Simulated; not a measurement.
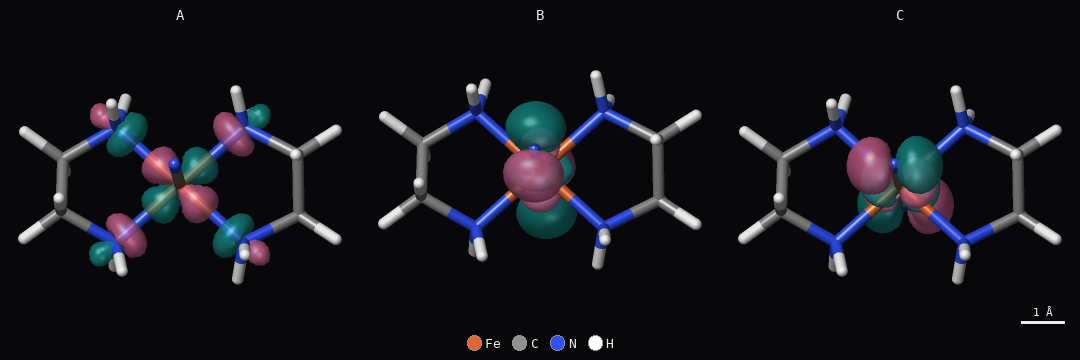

Figure 1: C₆H₁₆FeN₆ (trans-Fe(CN)2(en)2) (charge +1, doublet). Three frontier orbitals at ±0.15 Å⁻³ᐟ² (teal and pink are the two phases), in no order.

Geometry: r2SCAN-D4/def2-SVP.

Computed with an electronic-structure code, UKS PBE0-D4/def2-TZVP.

```tsv
atom	x (Å)	y (Å)	z (Å)
Fe	-0.0007	-0.0006	0.0000
C	-0.0221	0.0223	1.9387
N	-0.0330	0.0356	3.1105
C	0.0222	-0.0225	-1.9387
N	0.0359	-0.0355	-3.1105
N	2.0122	0.0996	-0.0264
C	2.4143	1.4863	-0.3685
C	1.4787	2.4190	0.3682
N	0.0932	2.0126	0.0262
H	2.3654	-0.1479	0.9043
H	2.4296	-0.5553	-0.6937
H	3.4667	1.6808	-0.1068
H	2.3019	1.6019	-1.4584
H	1.5947	2.3071	1.4580
H	1.6699	3.4720	0.1064
H	-0.1554	2.3650	-0.9046
H	-0.5629	2.4281	0.6934
N	-2.0130	-0.1015	-0.0006
C	-2.4187	-1.4833	-0.3590
C	-1.4759	-2.4231	0.3594
N	-0.0954	-2.0132	0.0008
H	-2.3635	0.1404	0.9321
H	-2.4288	0.5626	-0.6603
H	-3.4691	-1.6803	-0.0912
H	-2.3146	-1.5868	-1.4509
H	-1.5795	-2.3192	1.4513
H	-1.6697	-3.4742	0.0918
H	0.1474	-2.3630	-0.9319
H	0.5701	-2.4268	0.6604
```

**Which picture is the HOMO−1, the HOMO and the LUMO? All are α orbitals.**

B is the HOMO−1 (α) (−12.14 eV). Its weight (Hirshfeld) is mainly on N3 (about 25 %), N5 (about 25 %), Fe1 (about 20 %), C2 (about 15 %) and C4 (about 15 %). C is the HOMO (α) (−11.79 eV). By Hirshfeld shares it lies mainly on Fe1 (about 35 %), N3 (about 20 %), N5 (about 20 %), C2 (about 10 %) and C4 (about 10 %). A is the LUMO (α) (−5.68 eV). Its weight (Hirshfeld) is mainly on Fe1 (about 65 %).

**What is the gap between the highest occupied and lowest empty α orbitals?**

6.11 eV between the orbital energies.

The PBE0-D4/def2-TZVP single point behind this (29 atoms in its input) took 11 s of wall time on one NVIDIA H100 GPU, with 2 threads of AMD EPYC 7R13. The command was `dft run in.yaml --threads 2 --pin off --events-out ev --progress --plain --max-ram 22528MiB --backend cuda --devices 0, --max-vram 18GiB`. The host and GPU were shared, so the time is rough. The program was a development build.
